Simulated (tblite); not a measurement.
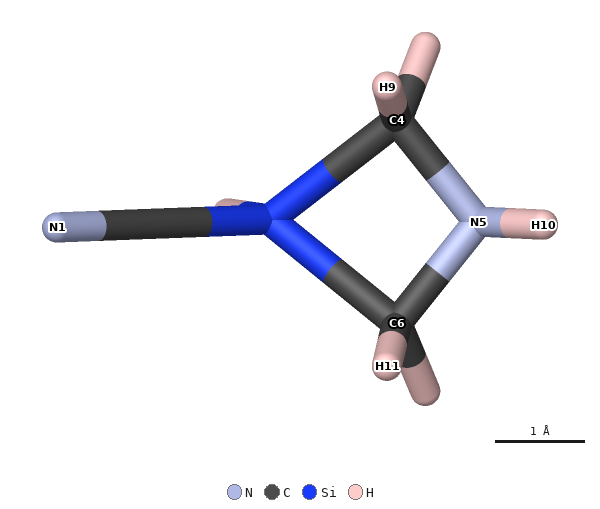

**Figure 1.** The structure as given in the input (stick view, seen on its broad side; atoms are numbered from 1 in the order of the input). Bond lengths as drawn: C–H 1.09 to 1.10 Å, C–N 1.15 to 1.47 Å, C–Si 1.87 to 1.92 Å, H–N 1.01 Å and H–Si 1.46 Å.

Relaxed scan of C$_{3}$H$_{6}$N$_{2}$Si

The run: relaxed scan of C$_{3}$H$_{6}$N$_{2}$Si, SMILES N#C[SiH]1CNC1. Method and program: GFN2-xTB relaxed scan under a harmonic restraint, gas phase (tblite 0.8.0).

Input file:
```
{"job": {"xc": "GFN2-xTB", "basis": "xTB", "coordinate": [["t", [9, 3, 5, 4], 0.3333333333333333], ["t", [3, 5, 9, 4], 0.3333333333333333], ["t", [5, 9, 3, 4], 0.3333333333333333]], "kind": "drive"}, "charge": 0, "multiplicity": 1}
N      3.430605    -0.307482    -0.399564
C      2.388332    -0.136767     0.044273
Si     0.685551     0.138387     0.758980
C     -0.521265     1.126686    -0.355352
N     -1.494255     0.034023    -0.248022
C     -0.658440    -1.096082     0.172028
H      0.816761     0.466031     2.174354
H     -0.939416     2.062149     0.019559
H     -0.153240     1.306091    -1.373535
H     -2.039164    -0.130956    -1.085644
H     -0.342170    -1.753862    -0.647467
H     -1.172101    -1.708904     0.914364
```

The first line tells a small driver script what to run in tblite; the rest is the geometry in Å.

Launch command:
```bash
OMP_NUM_THREADS=1 python <driver script> task.json out
```

Output:
```
point  coordinate     E/eV
  0    -41.100     -461.14886
```

Summary:

- outcome: converged
- hardware: 1 CPU thread, shared host
- peak memory: 0.18 GiB

Cost: the tblite run behind this (12 atoms in its input) took 0.12 s on one thread of Arm Neoverse N1. The machine was shared, so the time is rough.
